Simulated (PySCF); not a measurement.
# One shape, several levels: C3H7Br (1-bromopropane)

We compute a comparison of 6 runs (B3LYP/def2-SVP, BHLYP/def2-SVP, M06-2X/def2-SVP, SVWN5/def2-SVP, r2SCAN/def2-SVP, revPBE/def2-SVP) of C3H7Br (1-bromopropane). The job is set up through a Python script.

The results are computed with PySCF 2.14.0.

### 1 Starting point

C3H7Br has 11 atoms, charge 0, and is taken as a singlet. SMILES: `CCCBr`. The C2–C3 distance was set to 3.321 Å, away from the relaxed value. At this shape a bond of the SMILES string is far longer than usual.

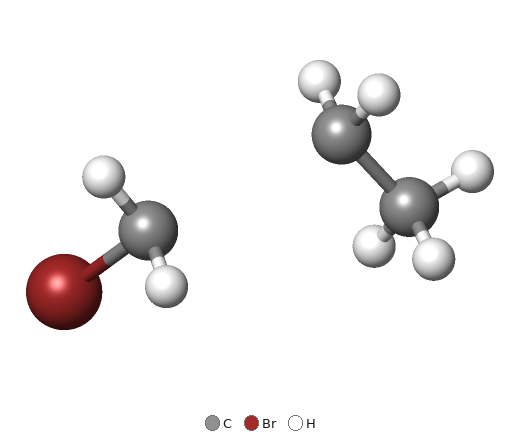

Viewed from a chosen angle; carbon grey, bromine red, hydrogen white.

### 2 The energy at B3LYP/def2-SVP (run 1)

geometry.xyz reads:

```xyz
11

C     -1.736112     1.986562     1.284390
C     -1.413412     0.552062     1.658090
C      0.751200    -0.933400    -0.376500
Br     0.042600    -1.165200    -2.181600
H     -2.201212     2.039162     0.298190
H     -2.423512     2.431762     2.006190
H     -0.831312     2.600162     1.260790
H     -2.328712    -0.044538     1.708590
H     -0.968112     0.522062     2.660790
H      1.664500    -0.352300    -0.499500
H      1.004600    -1.937400    -0.042700
```

input.py reads:

```python
from pyscf import gto, dft

mol = gto.M(
    atom='geometry.xyz',
    max_memory=1860,
    verbose=3,
    basis='def2-svp',
)

mf = dft.RKS(mol, xc='b3lyp')
mf.grids.level = 5
mf.conv_tol = 1e-10
mf.kernel()
if not mf.converged:
    mf = mf.newton().run(mf.mo_coeff, mf.mo_occ)

energy = mf.e_tot
print('E(%s) = %.9f' % ('B3LYP', energy))
```

The run is started by

```bash
$ OMP_NUM_THREADS=1 python input.py
```

The log of the run:

```text
converged SCF energy = -2692.1352421436
E(B3LYP) = -2692.135242144
```

It took 38 s on 1 thread of Intel Xeon at 2.70GHz, shared host; peak memory 0.59 GiB.

### 3 A single-point energy at BHLYP/def2-SVP (run 2)

mol.xyz reads:

```xyz
11
C3H7Br
C     -1.736112     1.986562     1.284390
C     -1.413412     0.552062     1.658090
C      0.751200    -0.933400    -0.376500
Br     0.042600    -1.165200    -2.181600
H     -2.201212     2.039162     0.298190
H     -2.423512     2.431762     2.006190
H     -0.831312     2.600162     1.260790
H     -2.328712    -0.044538     1.708590
H     -0.968112     0.522062     2.660790
H      1.664500    -0.352300    -0.499500
H      1.004600    -1.937400    -0.042700
```

calc.py reads:

```python
from pyscf import gto, dft

mol = gto.M(
    atom='mol.xyz',
    verbose=4,
    max_memory=1860,
    basis='def2-svp',
    charge=0,
)

calc0 = dft.RKS(mol)
calc0.xc = 'bhandhlyp'
calc0.conv_tol = 1e-10
calc0.grids.level = 5
calc0.kernel()
if not calc0.converged:
    calc0 = calc0.newton().run(calc0.mo_coeff, calc0.mo_occ)

e_tot = calc0.e_tot
print(f'total energy: {e_tot:.8f} hartree')
```

The run is started by

```bash
$ OMP_NUM_THREADS=1 python calc.py
```

The log of the run:

```text
PySCF version 2.14.0

[... 81 lines left out ...]
converged SCF energy = -2691.9848594733
total energy: -2691.98485947 hartree
```

It took 33 s on 1 thread of Intel Xeon at 2.70GHz, shared host; peak memory 0.59 GiB.

### 4 The energy at M06-2X/def2-SVP (run 3)

input.py reads:

```python
from pyscf import gto, dft

mol = gto.M(
    atom='''
C     -3.280776     3.754058     2.427145
C     -2.670962     1.043246     3.133336
C      1.419562    -1.763870    -0.711482
Br     0.080502    -2.201909    -4.122627
H     -4.159688     3.853458     0.563497
H     -4.579774     4.595364     3.791150
H     -1.570952     4.913594     2.382548
H     -4.400628    -0.084165     3.228767
H     -1.829467     0.986554     5.028164
H      3.145449    -0.665751    -0.943918
H      1.898419    -3.661155    -0.080691
''',
    max_memory=1860,
    basis='def2-svp',
    charge=0,
    unit='bohr',
    verbose=3,
    spin=0,
)

mf = dft.RKS(mol)
mf.xc = 'm06-2x'
mf.conv_tol = 1e-10
mf.grids.level = 5
mf.kernel()
if not mf.converged:
    mf = mf.newton().run(mf.mo_coeff, mf.mo_occ)

energy = mf.e_tot
print('Final energy', energy)
```

The run is started by

```bash
$ OMP_NUM_THREADS=1 python input.py
```

The log of the run:

```text
converged SCF energy = -2692.04802601658
Final energy -2692.048026016581
```

Wall time 60 s (1 thread of Intel Xeon at 2.70GHz, shared host); peak memory 0.61 GiB.

Runs 4 to 5 aren't shown in full; the table further down has their settings and results.

### 5 A single-point energy at revPBE/def2-SVP (run 6)

input.xyz reads:

```xyz
11
C3H7Br
C     -1.736112     1.986562     1.284390
C     -1.413412     0.552062     1.658090
C      0.751200    -0.933400    -0.376500
Br     0.042600    -1.165200    -2.181600
H     -2.201212     2.039162     0.298190
H     -2.423512     2.431762     2.006190
H     -0.831312     2.600162     1.260790
H     -2.328712    -0.044538     1.708590
H     -0.968112     0.522062     2.660790
H      1.664500    -0.352300    -0.499500
H      1.004600    -1.937400    -0.042700
```

calc.py reads:

```python
from pyscf import gto, dft

molecule = gto.Mole()
molecule.atom = 'input.xyz'
molecule.max_memory = 1860
molecule.basis = 'def2-svp'
molecule.charge = 0
molecule.spin = 0
molecule.verbose = 3
molecule.build()

mf = dft.RKS(molecule)
mf.xc = 'revpbe'
mf.grids.level = 5
mf.conv_tol = 1e-10
mf.kernel()
if not mf.converged:
    mf = mf.newton().run(mf.mo_coeff, mf.mo_occ)

energy = mf.e_tot
print('E(%s) = %.9f' % ('REVPBE', energy))
```

The run is started by

```bash
$ OMP_NUM_THREADS=1 python calc.py
```

The log of the run:

```text
converged SCF energy = -2691.8645985358
E(REVPBE) = -2691.864598536
```

Run time: 48 s. Hardware: 1 thread of Intel Xeon at 2.70GHz, shared host; peak memory 0.59 GiB.

### 6 Overview of the runs

```
run            level   energy (Eh)  dipole moment (D)  HOMO energy (eV)  LUMO energy (eV)  wall time
  1   B3LYP/def2-SVP  -2692.135242               2.05             -5.66             -3.59       38 s
  2   BHLYP/def2-SVP  -2691.984859               2.73             -6.45             -2.71       33 s
  3  M06-2X/def2-SVP  -2692.048026               2.51             -6.65             -2.83       60 s
  4   SVWN5/def2-SVP  -2687.414675               1.75             -5.13             -4.10       29 s
  5  r2SCAN/def2-SVP  -2692.017664               2.05             -5.24             -4.09       77 s
  6  revPBE/def2-SVP  -2691.864599               1.73             -4.99             -3.98       48 s
```

### 7 Results

| quantity | value |
| --- | --- |
| run 6: total energy | -2691.86460 Eh |
| run 6: dipole moment | 1.73 D |
| run 6: HOMO energy | -4.99 eV |
| run 6: LUMO energy | -3.98 eV |
| run 6: HOMO–LUMO gap | 1.01 eV |

The dipole moment (its size) runs from 1.73 D (revPBE/def2-SVP) to 2.73 D (BHLYP/def2-SVP). The HOMO–LUMO gap runs from 1.01 eV (revPBE/def2-SVP) to 3.82 eV (M06-2X/def2-SVP). Totals of different functionals can't be ranked against each other. In runs 1, 2, 3, 4, 5, 6 a closed-shell determinant meets a far-stretched bond, which it describes badly. All runs together took 4.7 min, the longest 77 s.
